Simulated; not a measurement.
# Quasiparticle gap of MgI2/MgI2 (1T bilayer)

Wanted: the gap of MgI2/MgI2 (1T bilayer) with a many-body correction, and the time that it takes.

Method: PBE, then G0W0 on it, plane waves, PAW.

## (1) Set-up

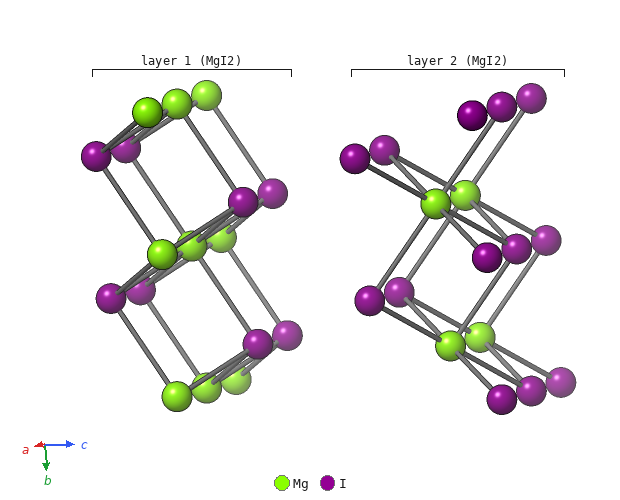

The starting structure, seen from the side, with the c axis across the page (magnesium green, iodine purple). 2×2×1 cells are drawn. Bonds to atoms that aren't drawn are left out. Some periodic images of atoms are drawn too.

The cell holds 6 atoms: 2 Mg and 4 I. Cell: a = 4.210 Å, b = 4.210 Å, c = 47.000 Å, α = 90.0°, β = 90.0°, γ = 120.0°. Regions: layer 1 (MgI2), 3 atoms (1 Mg and 2 I); layer 2 (MgI2), 3 atoms (1 Mg and 2 I). Vacuum lies along c.

The start is a generated structure, not a measured one. At the settings of the band run the largest force is still 0.10 eV/Å. Spin-orbit coupling is left out unless a step names it. The default PAW set here is soft_2. Its files were made with PBE. The Coulomb interaction is cut off across the vacuum.

## (2) Relaxing the structure

The structure is relaxed first.

This step: DFT, PBE-D3(BJ), plane waves, PAW.

File input.yaml:

```yaml
crystal:
  lattice:
    - [4.21, 0.0, 0.0]
    - [-2.105, 3.6459669499, 0.0]
    - [0.0, 0.0, 47.0]
  atoms:
    - { symbol: Mg, position: [0.0, 0.0, 0.4304255319] }
    - { symbol: I, position: [0.3333333333, 0.6666666667, 0.4659574468] }
    - { symbol: I, position: [0.6666666667, 0.3333333333, 0.3948936171] }
    - { symbol: Mg, position: [0.3333333333, 0.6666666667, 0.5695744681] }
    - { symbol: I, position: [0.0, 0.0, 0.6051063829] }
    - { symbol: I, position: [0.6666666667, 0.3333333333, 0.5340425532] }
  periodic: [true, true, false]
kpoints:
  mp_grid: { grid: [6, 6, 1] }
hamiltonian:
  xc: pbe
  dispersion: d3bj
scf:
  occupations: { method: fermi_dirac, width: 0.02 }
relax:
  f_tol: 0.01
  max_steps: 100
  cell: {}
```

Launch:

```
$ dft run input.yaml --threads 4 --pin off --max-ram 17510MiB --backend cpu --events-out ev --progress --plain --runs-dir out
```

Numbers of over 12 decimals in the logs are rounded to 6 here.

The log of the run:

```text
Engine: dft, aarch64-unknown-linux-gnu
Pseudopotentials: kind: paw
Pseudopotential: Mg, paw, valence charge 10, recommended cutoff 420 eV (normal), Mg.paw
Pseudopotential: I, paw, valence charge 17, recommended cutoff 420 eV (normal), I.paw
Functional definition: PBE
  parameter kappa = 0.804
  parameter beta = 0.066725
  exchange = pbe_x(kappa = kappa, mu = beta*pi^2/3)
  correlation = pbe_c(beta = beta)
Crystal: 6 atoms, lattice volume = 721.427 Å³
Basis set: ecut = 420 eV, 13939 PW (Γ), exchange–correlation on 60×60×640 points (8 copies of the dense FFT grid, shifted against one another)
Bands: 53, of which v1, the nominal top of the filled ones, is band 44 counted from 1 (43 counted from 0)
Symmetry: 6 space group operations
Space group: P3m1 (ITA 156), of the structure as read, at distance tolerance 9.0e-5 Å
k-points: 7 of 36 (time reversal used)
Non-local potential: Mg, projectors of the file, l = 0: 3, l = 1: 2, l = 2: 1
Non-local potential: I, projectors of the file, l = 0: 2, l = 1: 2, l = 2: 2, l = 3: 2
PAW form: soft (Blöchl's): semilocal exchange-correlation on the pseudo side does not see the compensation charge
PAW one-centre angular grid: Mg, 110 points (default); XC on 64 Gauss nodes
PAW one-centre angular grid: I, 590 points (default); XC on 64 Gauss nodes
Initial density: superposition of atomic densities (neutral atoms: chi_scale 0, normalization atom), corrected by the library's trained network
Initial wavefunctions: pseudopotential atomic-orbital guess
Functional: x = pbe(κ = 0.804, μ = 0.219515), c = pbe(β = 0.066725)
SCF iter   1: F=—  HF=-33907.162968 eV  |F-HF|=—  |Δ(HF+E_count)|=         —  Δρ=4.80e-4  dr2=6.89e-3  ethr=1.77e-3  ⟨swp⟩=22.6  Hψ=2599  notcnv=0  defer=2
preconditioner: auto → Resta (q_TF=auto, 1.921 Å⁻¹)  ε∞=1.6  [insulator: Δε(μ)=3.532 eV  Ē_g=9.864 eV  σ=0.020 eV  W_gap=1.00  n_scr=106 (ndim 8)  ℏωp=7.8 eV  f_vac=0.710  D(μ)=0.00/eV (n_scr^D=0)  ε∞_Penn≈1.6  vacuum switching on, ρ_ref=7.1e-3 e/Å³]
SCF iter   2: F=—  HF=-33907.159192 eV  |F-HF|=—  |Δ(HF+E_count)|=   3.78e-3  Δρ=3.06e-4  dr2=2.05e-3  ethr=7.83e-6  ⟨swp⟩=4.7  Hψ=978  notcnv=0  defer=25
SCF iter   3: F=—  HF=-33907.159099 eV  |F-HF|=—  |Δ(HF+E_count)|=   9.38e-5  Δρ=1.52e-4  dr2=2.76e-4  ethr=2.33e-6  ⟨swp⟩=2.7  Hψ=493  notcnv=0  defer=25
SCF iter   4: F=—  HF=-33907.159314 eV  |F-HF|=—  |Δ(HF+E_count)|=   2.15e-4  Δρ=5.66e-5  dr2=3.26e-5  ethr=3.14e-7  ⟨swp⟩=3.3  Hψ=578  notcnv=0  defer=25
SCF iter   5: F=—  HF=-33907.159177 eV  |F-HF|=—  |Δ(HF+E_count)|=   1.36e-4  Δρ=1.78e-5  dr2=2.56e-6  ethr=3.70e-8  ⟨swp⟩=2.9  Hψ=544  notcnv=0  defer=25
SCF iter   6: F=—  HF=-33907.159182 eV  |F-HF|=—  |Δ(HF+E_count)|=   4.14e-6  Δρ=6.06e-6  dr2=9.23e-7  ethr=2.91e-9  ⟨swp⟩=2.9  Hψ=631  notcnv=0  defer=25
SCF iter   7: F=—  HF=-33907.159182 eV  |F-HF|=—  |Δ(HF+E_count)|=   2.38e-8  Δρ=2.68e-6  dr2=1.05e-7  ethr=1.05e-9  ⟨swp⟩=3.3  Hψ=546  notcnv=0  defer=25
SCF iter   8: F=-33907.159182 eV  HF=-33907.159182 eV  |F-HF|=1.14e-7  |Δ(HF+E_count)|=   1.05e-7  Δρ=1.03e-6  dr2=6.41e-9  ethr=1.14e-10  ⟨swp⟩=6.4  Hψ=1285  notcnv=0
SCF 1 converged in 8 iterations: F = -33907.159182 eV  dr2 = 6.41e-9
  greatest PAW one-centre occupation: 1.000 electrons in one spin orbital (limit 2), on the Mg atom at site 3 (counted from 0), in its partial waves of l = 0
relax step   1: F+E_penalty+E_count = -33907.15918183 eV  Δ(F+E_penalty+E_count) = +0.000e0 eV  max|allowed force component| = 2.251e-1 eV/Å  Δτ_max = 0.0000 Å  P = -1.632 N/m  Ω = 721.427 Å³  fix = [c, alpha, beta]  reactions: c -0.000 N/m  (8 SCF iters, dr2 threshold 1.00e-7 eV, accepted)
[...]
relax step   2: F+E_penalty+E_count = -33907.18720802 eV  Δ(F+E_penalty+E_count) = -2.803e-2 eV  max|allowed force component| = 1.762e-1 eV/Å  Δτ_max = 0.1927 Å  P = -0.591 N/m  Ω = 711.602 Å³  energy of the carried Pulay correction = +2.362e-4 eV  fix = [c, alpha, beta]  reactions: c -0.000 N/m  (7 SCF iters, dr2 threshold 6.00e-7 eV, accepted)
[...]
relax step   3: F+E_penalty+E_count = -33907.19916007 eV  Δ(F+E_penalty+E_count) = -1.195e-2 eV  max|allowed force component| = 7.457e-2 eV/Å  Δτ_max = 0.0304 Å  P = -0.582 N/m  Ω = 706.940 Å³  energy of the carried Pulay correction = +3.494e-4 eV  fix = [c, alpha, beta]  reactions: c -0.000 N/m  (5 SCF iters, dr2 threshold 6.00e-7 eV, accepted)
[...]
relax step   4: F+E_penalty+E_count = -33907.20681064 eV  Δ(F+E_penalty+E_count) = -7.651e-3 eV  max|allowed force component| = 1.661e-2 eV/Å  Δτ_max = 0.0259 Å  P = -0.121 N/m  Ω = 695.588 Å³  energy of the carried Pulay correction = +6.282e-4 eV  fix = [c, alpha, beta]  reactions: c -0.000 N/m  (6 SCF iters, dr2 threshold 3.48e-7 eV, accepted)
[...]
relax step   5: F+E_penalty+E_count = -33907.20711952 eV  Δ(F+E_penalty+E_count) = -3.089e-4 eV  max|allowed force component| = 6.391e-3 eV/Å  Δτ_max = 0.0107 Å  P = +0.023 N/m  Ω = 693.854 Å³  energy of the carried Pulay correction = +6.712e-4 eV  fix = [c, alpha, beta]  reactions: c +0.000 N/m  (6 SCF iters, dr2 threshold 1.73e-8 eV, accepted)
[...]
relax step   6: F+E_penalty+E_count = -33907.20642186 eV  Δ(F+E_penalty+E_count) = +6.977e-4 eV  max|allowed force component| = 6.385e-3 eV/Å  Δτ_max = 0.0000 Å  P = +0.024 N/m  Ω = 693.854 Å³  fix = [c, alpha, beta]  reactions: c +0.000 N/m  stress off target by 2.43e-2 N/m on what of the cell is left free  SCF on the basis re-selected at this cell (its energy is not comparable with the rows above)  (6 SCF iters)
basis re-selected at this cell: Δ(F+E_penalty+E_count) = +6.977e-4 eV, ΔP = +0.001 N/m vs the last step (what re-selecting the basis moved, of the pressure what is left beyond the Pulay correction that the steps carried, after the strain that the cell walked since its last selection, with what the two solves' SCF thresholds leave and, on support functions, any second-order correction that the steps lacked; it is no m [...]
SCF converged after 6 iterations
Free energy (F): -33907.206422 eV
Harris-Foulkes:  -33907.206422 eV  (|F-HF|=5.82e-11)
Internal energy: -33907.206422 eV  (E = F + TS)
E sigma→0 (E₀):  -33907.206422 eV
Fermi energy:    -4.557179 eV
--- Per-component energies (eV) ---
  E_band       = -3232.826618
  E_kinetic    = 908.168501
  E_local      = -363535.712761  (includes V_loc(G=0)·N_el)
  E_nonlocal   = -171.205539
  E_hartree    = 180941.571326
  E_xc         = -570.587605
  E_vxc        = -589.711920  (∫ρ·V_xc dr)
  E_paw        = -19852.594351  (= ΣΔE_a)
  E_vpaw       = -1727.507871  (= ΣTr[D̂ρ^β])
  E_aug_tail   = -0.000062  (compensation charges beyond the density's cutoff)
  E_ewald      = 168374.794859
  E_disp       = -1.640790  (pairwise vdW)
  E_smearing   = -0.000000  (= −TS)
  E_closure    = 0.000000  (closes the sum)
  Σ components = -33907.206422   (vs F -33907.206422, Δ=0.00e0)
--- Forces (eV/Å), atoms counted from 1 ---
  atom   1  Mg     0.00000000     0.00000000     0.00033995
  atom   2  I      0.00000000     0.00000000     0.00316073
  atom   3  I      0.00000000    -0.00000000    -0.00638523
  atom   4  Mg     0.00000000    -0.00000000    -0.00008436
  atom   5  I      0.00000000    -0.00000000     0.00630388
  atom   6  I      0.00000000     0.00000000    -0.00333477
  max |Σ_I F_I| component: 2.06e-7 eV/Å
--- 2D stress c σ (N/m, compression-positive) ---
        0.024345       0.000000       0.000000
       -0.000000       0.024345      -0.000000
        0.000000      -0.000000       0.000000
  P = ½ c Tr σ = 0.0243 N/m
--- Relaxed structure (5 steps of the walk, 5 accepted, 1 SCFs on fresh bases) ---
  F+E_penalty+E_count = -33907.20642186 eV   max|allowed force component| = 6.385e-3 eV/Å   (the final SCF, on the basis selected at the relaxed cell)
  cell:  # Å, volume = 693.8537 Å³
    - [4.128761, 0.0, 0]
    - [-2.064380, 3.575612, 0]
    - [0, 0, 47.0]
  atoms:
    - { symbol: Mg, position: [-4.642304550589937e-18, 0, 0.427182] }
    - { symbol: I, position: [0.333333, 0.666667, 0.462853] }
    - { symbol: I, position: [0.666667, 0.333333, 0.391435] }
    - { symbol: Mg, position: [0.333333, 0.666667, 0.572822] }
    - { symbol: I, position: [4.949474812436177e-18, 0, 0.608565] }
    - { symbol: I, position: [0.666667, 0.333333, 0.537144] }
```

Wall time 34 s (4 threads of Arm Neoverse V1, shared host); peak memory 1.1 GiB.

Step by step:

| step | energy less that of the first step (eV) | largest force component (eV/Å) | volume (Å³) |
| --- | --- | --- | --- |
| 1 | 0.0000 | 0.2251 | 721.43 |
| 2 | -0.0280 | 0.1762 | 711.60 |
| 3 | -0.0400 | 0.0746 | 706.94 |
| 4 | -0.0476 | 0.0166 | 695.59 |
| 5 | -0.0479 | 0.0064 | 693.85 |
| 6* | -0.0472 | 0.0064 | 693.85 |

Relaxation steps marked * repeat the geometry before them on a plane-wave basis chosen anew for their cell, so energy and pressure can jump there.

The run keeps the 6 symmetry operations that it works with, so distortions that break them were not tested.

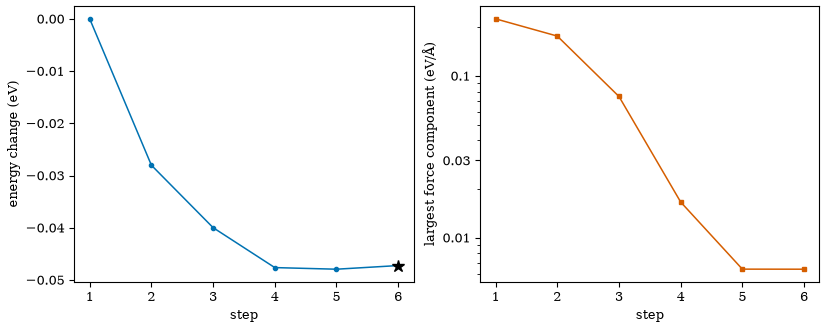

Energy and largest force along the relaxation. Stars mark steps on a basis chosen anew.

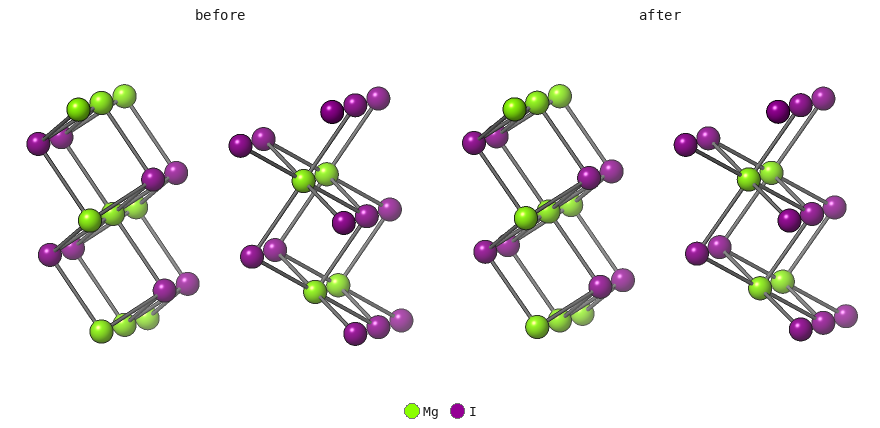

The structure before and after the relaxation, drawn at the same scale. Bonds to atoms that aren't drawn are left out.

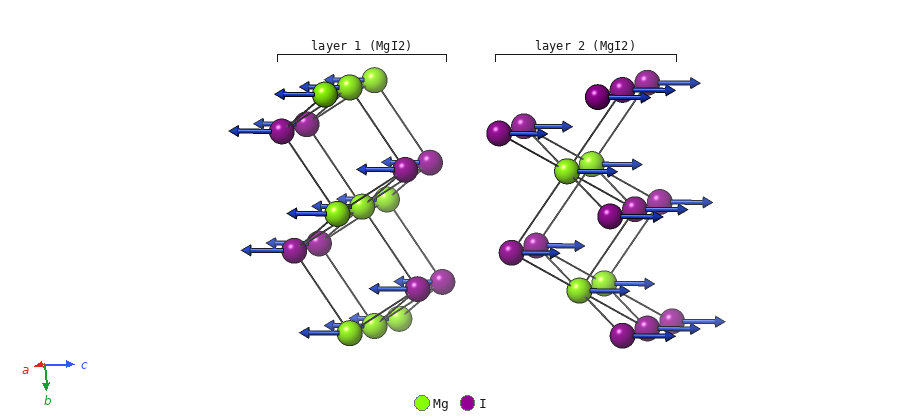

Displacements in the relaxation, exaggerated, measured against the changing cell; the longest in the cell stands for 0.16 Å. Bonds to atoms that aren't drawn are left out. 2×2×1 cells are drawn. Some periodic images of atoms are drawn too.

| cell as run | before | after | change |
| --- | --- | --- | --- |
| a (Å) | 4.210 | 4.129 | -1.9 % |
| b (Å) | 4.210 | 4.129 | -1.9 % |

The atoms that moved most (Å, along periodic axes as changes of fractional coordinates times the final cell, across vacuum about the mean position):

| atom | dx | dy | dz | length |
| --- | --- | --- | --- | --- |
| I3 | 0.000 | 0.000 | -0.163 | 0.163 |
| I5 | 0.000 | 0.000 | 0.163 | 0.163 |
| Mg4 | 0.000 | 0.000 | 0.153 | 0.153 |
| Mg1 | 0.000 | 0.000 | -0.152 | 0.152 |
| I2 | 0.000 | 0.000 | -0.146 | 0.146 |
| I6 | 0.000 | 0.000 | 0.146 | 0.146 |

The relaxed structure:

```xyz
6
Lattice="4.1288 0.0000 0.0000 -2.0644 3.5756 0.0000 0.0000 0.0000 47.0000" Properties=species:S:1:pos:R:3
Mg    0.0000    0.0000   20.0775
I     0.0000    2.3837   21.7541
I     2.0644    1.1919   18.3974
Mg    0.0000    2.3837   26.9226
I     0.0000    0.0000   28.6025
I     2.0644    1.1919   25.2458
```

## (3) The PBE band structure

Levels along a band path and on the mesh show where this functional puts the band edges.

This step: DFT, PBE, plane waves, PAW.

The cell differs from the one that the last finished run ended in (c 47.000 → 43.600 Å).

File input.yaml:

```yaml
crystal:
  lattice:
    - [4.1287607801, 0.0, 0.0]
    - [-2.06438039, 3.5756117217, 0.0]
    - [0.0, 0.0, 43.6]
  atoms:
    - { symbol: Mg, position: [0.0, 0.0, 0.4215036239] }
    - { symbol: I, position: [0.3333333333, 0.6666666667, 0.4599560001] }
    - { symbol: I, position: [0.6666666667, 0.3333333333, 0.3829690009] }
    - { symbol: Mg, position: [0.3333333333, 0.6666666667, 0.5785012685] }
    - { symbol: I, position: [0.0, 0.0, 0.6170309991] }
    - { symbol: I, position: [0.6666666667, 0.3333333333, 0.540040629] }
  periodic: [true, true, false]
kpoints:
  mp_grid: { grid: [6, 6, 1] }
  band_path:
    path:
      - [0, 0, 0]
      - [0.5, 0, 0]
      - [0.3333333333333, 0.3333333333333, 0]
      - [0, 0, 0]
    npoints: 10
hamiltonian:
  xc: pbe
scf:
  occupations: { method: fermi_dirac, width: 0.02 }
  n_extra_bands: 6
output:
  eigenvalues: true
  forces: true
  stress: true
  write_density: true
  write_potential: true
  elf: true
  volumetric_format: npy
```

The log of the run:

```text
[...]
Crystal: 6 atoms, lattice volume = 643.660 Å³
Basis set: ecut = 420 eV, 12409 PW (Γ), exchange–correlation on 60×60×600 points (8 copies of the dense FFT grid, shifted against one another)
Bands: 50, of which v1, the nominal top of the filled ones, is band 44 counted from 1 (43 counted from 0)
Symmetry: 6 space group operations
[...]
k-points: 7 of 36 (time reversal used)
[...]
SCF iter   1: F=—  HF=-33905.568697 eV  |F-HF|=—  |Δ(HF+E_count)|=         —  Δρ=5.10e-4  dr2=5.08e-3  ethr=1.77e-3  ⟨swp⟩=23.9  Hψ=2459  notcnv=0
[...]
SCF iter   7: F=-33905.565627 eV  HF=-33905.565626 eV  |F-HF|=1.91e-7  |Δ(HF+E_count)|=   1.52e-7  Δρ=2.11e-6  dr2=6.64e-8  ethr=1.14e-10  ⟨swp⟩=27.4  Hψ=3428  notcnv=0
SCF 1 converged in 7 iterations: F = -33905.565627 eV  dr2 = 6.64e-8
[...]
NSCF: frozen V_eff on 31 k-points
WARN: The input density's exchange-correlation potential varies sharply where the density is thin. Do not read a vacuum level from v_tot or v_xc, or from such a field of the output density. On a cell that repeats whose density bears no net charge and no dipole along the vacuum's axis use v_es (v_loc + v_h of the components); under efield.dipole_correction with no amplitude use v_es + v_field, which holds any external [...]
SCF converged after 7 iterations
Free energy (F): -33905.565627 eV
[...]
Internal energy: -33905.565627 eV  (E = F + TS)
E sigma→0 (E₀):  -33905.565627 eV
Fermi energy:    -4.556979 eV
[...]
--- Forces (eV/Å), atoms counted from 1 ---
  atom   1  Mg     0.00000000     0.00000000    -0.02614364
  atom   2  I     -0.00000000     0.00000000    -0.00669353
  atom   3  I      0.00000000    -0.00000000    -0.10265195
  atom   4  Mg     0.00000000     0.00000000     0.02658077
  atom   5  I      0.00000000     0.00000000     0.10239304
  atom   6  I     -0.00000000     0.00000000     0.00648499
  max |Σ_I F_I| component: 3.03e-5 eV/Å
--- 2D stress c σ (N/m, compression-positive) ---
        1.945622      -0.000000       0.000000
       -0.000000       1.945622       0.000000
        0.000000       0.000000       0.000000
  P = ½ c Tr σ = 1.9456 N/m
--- Band table (eV; the first three rows and the last of 7) ---
  k-point 0: bands = [... 40 lower, -6.3805, -6.3805, -6.3266, -6.3266, -2.3708, -1.8828 (-1.8828°), -1.4303 (-1.4303°), -1.3668 (-1.3668°), ... 2 higher]
  k-point 1: bands = [... 40 lower, -6.8930, -6.6035, -6.4892, -6.4053, -1.6279 (-1.6279°), -1.5064 (-1.5064°), -0.8404 (-0.8404°), -0.7248 (-0.7249°), ... 2 higher]
  k-point 2: bands = [... 40 lower, -7.0810, -6.8005, -6.7602, -6.6448, -2.3233, -2.2038, -0.9825, -0.7619, ... 2 higher]
  k-point 6: bands = [... 40 lower, -7.3516, -7.1720, -7.1646, -6.9946, -1.9716, -1.9145, -0.2631, 0.0122, ... 2 higher]
  ° read free of the cell's end (the report's vacuum.weakly_bound_levels)
```

The job ended after 21 s (4 threads; peak memory 1.4 GiB; 84 s of CPU time).

Numbers from this step:

```
filled bands                    : 44
gap                             : 3.545 eV
valence top at                  : Γ
conduction bottom at            : M
least direct gap                : 3.956 eV
cell height                     : 43.60 Å
thickness between outer atoms   : 10.21 Å
ionisation potential (top face) : 6.324 eV
electron affinity (top face)    : 2.779 eV
```

Over mesh and path the gap is 3.545 eV, from k = Γ to k = (0.500, 0.000, 0.000). The least direct gap found is 3.956 eV, at k = Γ. The program's warnings for this run: xc potential rough in thin density.

Electronic bands along the path, in eV, zero at the top of the highest nominally filled band:

| point | band 41 | band 42 | band 43 | band 44 | band 45 | band 46 | band 47 | band 48 |
| --- | --- | --- | --- | --- | --- | --- | --- | --- |
| Γ | -0.05 | -0.05 | 0.00 | 0.00 | 3.96 | 4.44 | 4.90 | 4.96 |
| M | -0.87 | -0.66 | -0.57 | -0.44 | 3.54 | 3.69 | 5.27 | 5.36 |
| K | -1.03 | -0.85 | -0.84 | -0.67 | 4.35 | 4.41 | 6.06 | 6.34 |
| Γ | -0.05 | -0.05 | 0.00 | 0.00 | 3.96 | 4.44 | 4.90 | 4.96 |

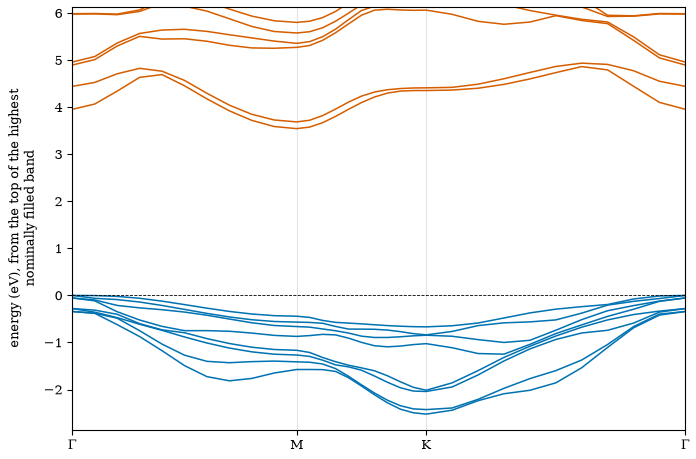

Electronic bands along the path; lines of filled and empty bands in two colours.

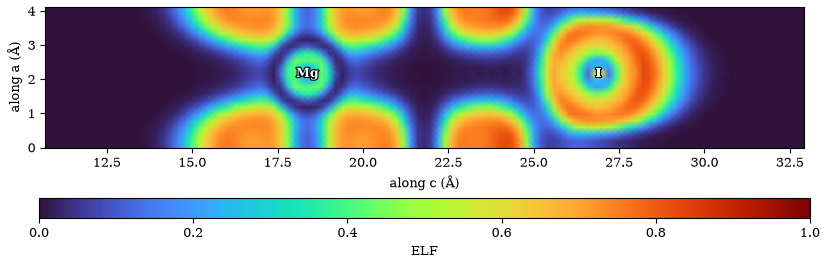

ELF in the ca plane at fractional y = 0.000, with atoms of Mg and I within 0.2 Å of it. It is the smooth field of the valence electrons, not physical close to the nuclei. The map starts off the cell's origin, so that atoms lie inside it. The far vacuum is left out of the map.

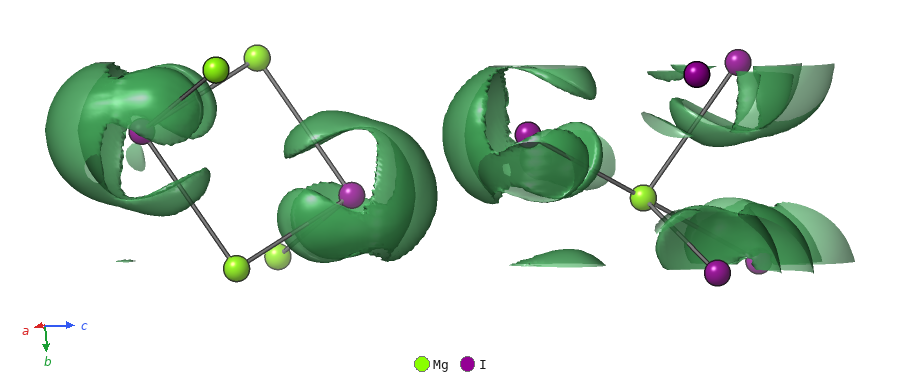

Surface of ELF = 0.75. Bonds to atoms that aren't drawn are left out.

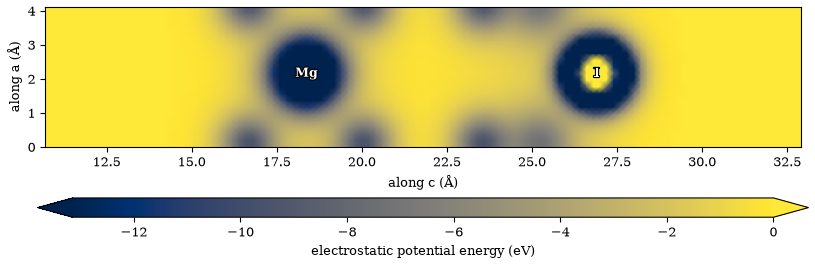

Electrostatic potential energy in the ca plane at fractional y = 0.000, with atoms of Mg and I within 0.2 Å of it. With pseudopotentials it is smooth inside the atoms' cores, unlike the true potential. The map starts off the cell's origin, so that atoms lie inside it. The far vacuum is left out of the map.

[end of part 1 of 2]

[Paths, hosts, dates, memory and timing lines, banners, echoed tables and standing remarks are left out of the program output.]

[Logs are printed without paths, hosts, clocks, repeated set-up lines and the standing remarks that a program may print on its own settings, such as how far it seeks lower states.]

[Runs of the session that timed out or met a known fault of the program may be left out.]

[Cells called generated may have been cut or substituted from an entry of the Crystallography Open Database or the Materials Project.]

[Hosts, paths, dates, database ids (printed as entryN), source tags and the programs' standing remarks are cut or masked in the printed files.]
